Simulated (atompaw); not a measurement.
## Mo: pseudopotential generation

Molybdenum (Mo, Z = 42), core [Ar] 3d10 4s2, reference valence 4p6 4d5 5s1 5p0, valence charge 12. Level asked for: PAW (atompaw) potential, PBE, scalar-relativistic, made with atompaw 4.2.0.5.

**Input**
```
Mo 42
GGA-PBE scalarrelativistic loggrid 1500 logderivrange -5 5 251
5 5 4 0 0 0
5 0 1
5 1 0
4 2 5
0 0 0
c
c
c
c
v
c
c
v
v
c
v
2
2.35 2.30 2.10 1.90
y
2.15
n
n
y
3.3
n
custom polynom2 7 10 vanderbiltortho besselshape
3 0 troulliermartins
2.35
2.35
1.40
2.35
0.55
0.55
```

The lines that ask for output files, and the closing END, are left off the end of the input.

Hardware: 1 CPU thread, shared host.

Command:
```bash
atompaw < Mo.input > Mo.log
```

**The program's output**
```
 Completed calculations for Mo (AE)

 Exchange-correlation type: GGA, Perdew-Burke-Ernzerhof

 Radial integration grid is logarithmic
 r0 =   2.0453037E-04 h =   8.5902757E-03   n =      1500 rmax =   8.0000000E+01

 Scalar relativistic calculation

 AEatom converged in  34 iterations
   nz     =  42.00
   delta  =       1.449214460970E-16

 All Electron Orbital energies:
  n  l      occupancy      energy
  1  0      2.0000000E+00 -1.4569408E+03
  2  0      2.0000000E+00 -2.0576913E+02
  3  0      2.0000000E+00 -3.5024544E+01
  4  0      2.0000000E+00 -4.7294282E+00
  5  0      1.0000000E+00 -3.0036369E-01
  2  1      6.0000000E+00 -1.8395012E+02
  3  1      6.0000000E+00 -2.7873950E+01
  4  1      6.0000000E+00 -2.8286402E+00
  5  1      0.0000000E+00 -7.6682880E-02
  3  2      1.0000000E+01 -1.6241659E+01
  4  2      5.0000000E+00 -2.7584139E-01

 Total energy
   Total                    :    -8097.23876949953956

 ---
 Completed calculations for Mo (SC)

 Exchange-correlation type: GGA, Perdew-Burke-Ernzerhof

 Radial integration grid is logarithmic
 r0 =   2.0453037E-04 h =   8.5902757E-03   n =      1500 rmax =   8.0000000E+01

 Scalar relativistic calculation

 SCatom converged in   1 iterations
   nz     =  42.00
   delta  =       9.017550818488E-17

 Valence Electron Orbital energies:
  n  l      occupancy      energy
   5  0      1.0000000E+00 -3.0036369E-01
   4  1      6.0000000E+00 -2.8286402E+00
   5  1      0.0000000E+00 -7.6682880E-02
   4  2      5.0000000E+00 -2.7584139E-01

 Total energy
   Total                    :    -8097.23876949886198
   Valence                  :     -323.92573616539937

 PAW parameters:
       lmax =            2
         rc =    2.3629943488496887
        irc =         1090
   rc_shape =    2.3028708034277985
    rc_vloc =    2.1132896227255777
    rc_core =    1.9062767211501774
   Vloc: Norm-conserving Troullier-Martins with l= 3;e=   0.0000E+00
   Projector type: improved polynomial pseudization + Vanderbilt ortho.
   Bessel compensation charge shape zeroed at   2.3029E+00

 Number of basis functions     6
 No.   n  nodes  l      Energy         Cp coeff         Occ
  1    5    4    0   -0.3003637E+00  0.2986014E+02  0.1000000E+01
  2  999    5    0    0.2150000E+01  0.5234226E+00  0.0000000E+00
  3    4    2    1   -0.2828640E+01  0.5284868E+00  0.6000000E+01
  4    5    3    1   -0.7668288E-01  0.2983595E+02  0.0000000E+00
  5    4    1    2   -0.2758414E+00 -0.4260567E-01  0.5000000E+01
  6  999    2    2    0.3300000E+01 -0.5042517E-01  0.0000000E+00

 Eigenvalues of overlap operator (in the basis of projectors):
    1       -6.35734400E+00
    2       -3.83920802E-04
    3        1.08998410E-01
    4        5.41610633E-01
    5        3.12239116E+02
    6        2.52977209E+03

The overlap operator has at least one negative eigenvalue!
It might be not positive definite...
Program is stopping.
This probably means that your projectors are too similar
or that your PAW basis is incomplete.
Advice: try to change your input parameters (f.i. : reference energies).
```

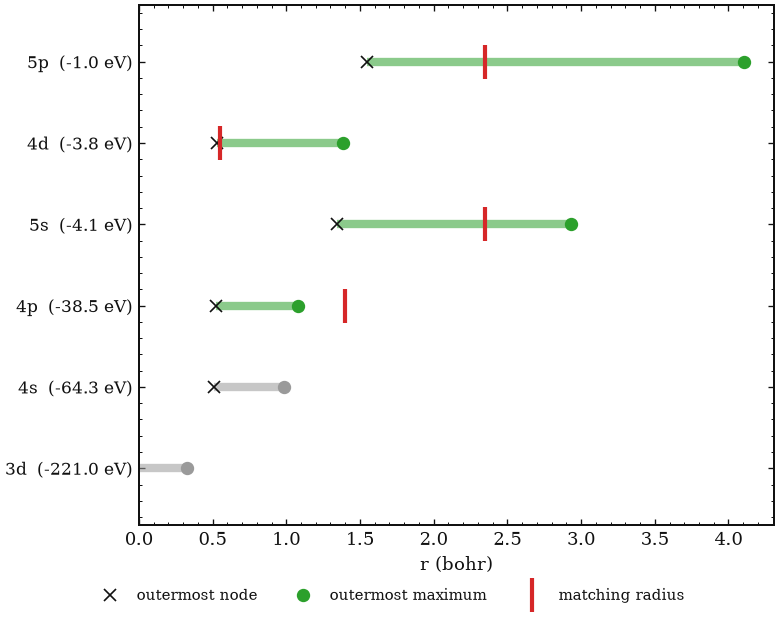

Outer shells of the all-electron reference atom: each bar runs from the outermost node (or the nucleus) to the outermost maximum of u(r); the tick is the radius chosen for the pseudo-wave. Shells without a tick have no pseudo-wave of their own. Levels, nodes and maxima are from ld1.x, scalar-relativistic.

- Radii against the shells: 4p: 1.40 bohr, outside the maximum; 5s: 2.35 bohr, between node and maximum; 4d: 0.55 bohr, between node and maximum; 5p: 2.35 bohr, between node and maximum.

**What the run reported**

```
 quantity                value
  outcome  ended with an error
wall time                6.4 s
```

**Diagnosis**

The generator stopped with the message “atompaw: The overlap operator has at least one negative eigenvalue!”. In words: the overlap operator built from these waves and projectors is not positive definite.
